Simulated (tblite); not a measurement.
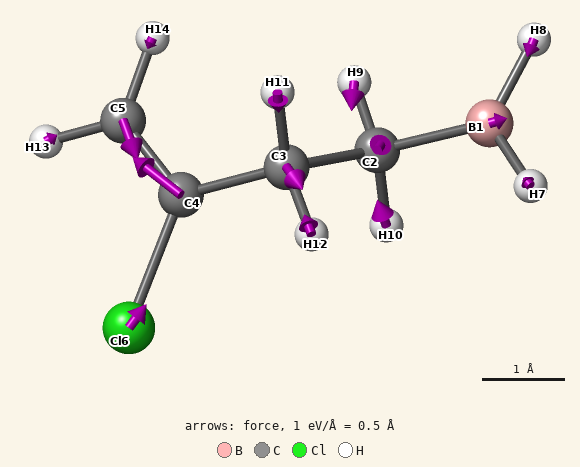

Starting geometry of C4H8BCl with the computed forces as purple arrows. The picture is a ball-and-stick view, seen at a tilt.

Level of theory: GFN2-xTB geometry optimisation, gas phase (tblite 0.8.0). 

### Is this structure relaxed? If not, where do the atoms go?

It isn't relaxed: the largest force vector, on C4, is 1.71 eV/Å. The final displacements have little in common with the starting forces (cosine between the two patterns 0.17). The atom that moves furthest after the best rigid fit is H8 (1.19 Å). By element the largest moves are H 1.19 Å, Cl 1.08 Å, C 0.37 Å, B 0.13 Å. Among the contacts that change: C4–C5 1.347 → 1.321 Å, C4–Cl6 1.764 → 1.740 Å, C2–H10 1.119 → 1.096 Å, C3–H11 1.112 → 1.091 Å. Bond angles that change, for instance: C3–C4–Cl6 119.4° → 113.9°, B1–C2–C3 111.6° → 116.7°, C3–C4–C5 121.8° → 126.4°. Among other motions, groups turn about B1–C2 by about 55°, C3–C4 by about 40°. Over 103 geometry steps the energy falls by 0.228 eV. The run took 2.7 s on 1 thread of Intel(R) Xeon(R) Processor @ 2.50GHz, on a shared host.
